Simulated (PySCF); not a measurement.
## Run report: C$_{2}$HF$_{2}$Si (charge +1), single-point calculation

The run: single-point calculation of C$_{2}$HF$_{2}$Si, charge +1. Method and program: NEVPT2/cc-pVDZ, RHF (PySCF 2.14.0).

The geometry is that of the parent species in another charge or spin state. The geometry comes from this level: PBE0-D4/def2-TZVP.

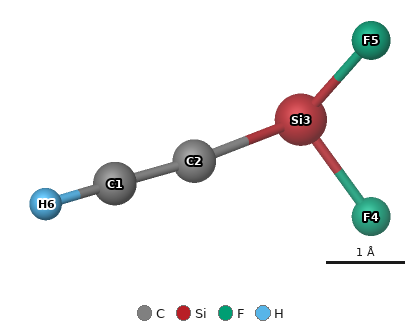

Fig. 1: The input geometry (ball-and-stick view, seen at a tilt; atoms are numbered from 1 in the order of the input). Bond lengths as drawn: C–C 1.21 Å, C–H 1.07 Å, C–Si 1.81 Å and F–Si 1.59 Å.

Input (input.py)
```python
import numpy
from pyscf import gto, scf, mp, mcscf, mrpt

mol = gto.M(
    atom=[
    ('C', (-0.085900, 0.313400, 1.696400)),
    ('C', (-0.084900, 0.112400, 0.506300)),
    ('Si', (-0.336300, -0.088600, -1.273300)),
    ('F', (-0.156000, -1.617200, -1.664300)),
    ('F', (0.771500, 0.732700, -2.060700)),
    ('H', (-0.066400, 0.483200, 2.749300)),
],
    verbose=3,
    basis='cc-pvdz',
    charge=1,
    max_memory=1860,
)

mf = mol.RHF()
mf.conv_tol = 1e-10
mf.kernel()
if not mf.converged:
    mf = mf.newton().run(mf.mo_coeff, mf.mo_occ)

pt = mp.MP2(scf.addons.convert_to_uhf(mf)).run()
noons, natorbs = mcscf.addons.make_natural_orbitals(pt)
print('natural occupations', numpy.round(noons[:40], 4))
cas = mcscf.CASSCF(mf, 5, 4)
cas.fix_spin_(ss=0.0)
cas.natorb = True
cas.kernel(natorbs)
e_pt2 = mrpt.NEVPT(cas).kernel()
e_final = cas.e_tot + e_pt2
print('E(%s) = %.9f' % ('NEVPT2', e_final))
```

Machine: 1 thread of Arm Neoverse N1, 24 GiB of memory available, shared host.

Launch command:
```bash
OMP_NUM_THREADS=1 python input.py
```

The program's output
```
converged SCF energy = -563.807878872859
E(UMP2) = -564.528399191898  E_corr = -0.720520319039602
E(SCS-UMP2) = -564.504337092944  E_corr = -0.696458220085355
natural occupations [2.     1.9999 1.9999 1.9998 1.9998 1.9998 1.9996 1.9996 1.9995 1.9896
 1.9894 1.9812 1.9748 1.9743 1.9724 1.9707 1.9704 1.967  1.9631 1.9573
 1.9255 1.9195 0.0605 0.0572 0.0417 0.0305 0.027  0.0259 0.0188 0.0188
 0.0159 0.0148 0.0132 0.0103 0.0096 0.0088 0.0085 0.0077 0.0057 0.0057]
CASSCF energy = -563.882052277003
CASCI E = -563.882052277003  E(CI) = -5.29622476041857  S^2 = 0.0000000
Sr    (-1)',   E = -0.00801657618987
Si    (+1)',   E = -0.00180061850644
Sijrs (0)  ,   E = -0.48075466042909
Sijr  (+1) ,   E = -0.02442521963889
Srsi  (-1) ,   E = -0.04296148450847
Srs   (-2) ,   E = -0.01559628577421
Sij   (+2) ,   E = -0.00397840113562
Sir   (0)' ,   E = -0.06241804922530
Nevpt2 Energy = -0.639951295407900
E(NEVPT2) = -564.522003572
```

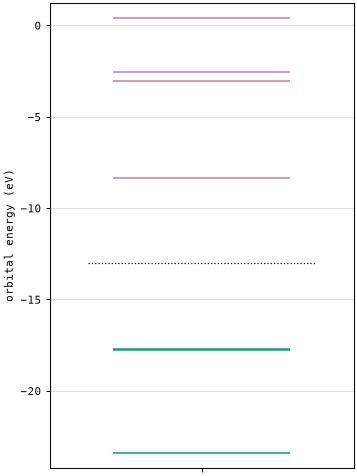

Fig. 2: Orbital energies near the frontier (SCF reference); the dotted line parts filled from empty levels, and levels within 0.02 eV of each other stand side by side. Highest filled −17.69 eV, lowest empty −8.35 eV, 9.34 eV apart.

Summary

| quantity | value |
| --- | --- |
| outcome | converged |
| total energy | −564.522004 hartree |
| SCF energy | −563.807879 hartree |
| correlation energy | −0.714125 hartree |
| basis functions | 79 |
| HOMO of the SCF reference | −17.69 eV |
| LUMO of the SCF reference | −8.35 eV |
| wall time | 12 s |
| peak memory | 0.27 GiB |

Notes

The record of the run, not the program, notes: dipole of an ion depends on the origin.
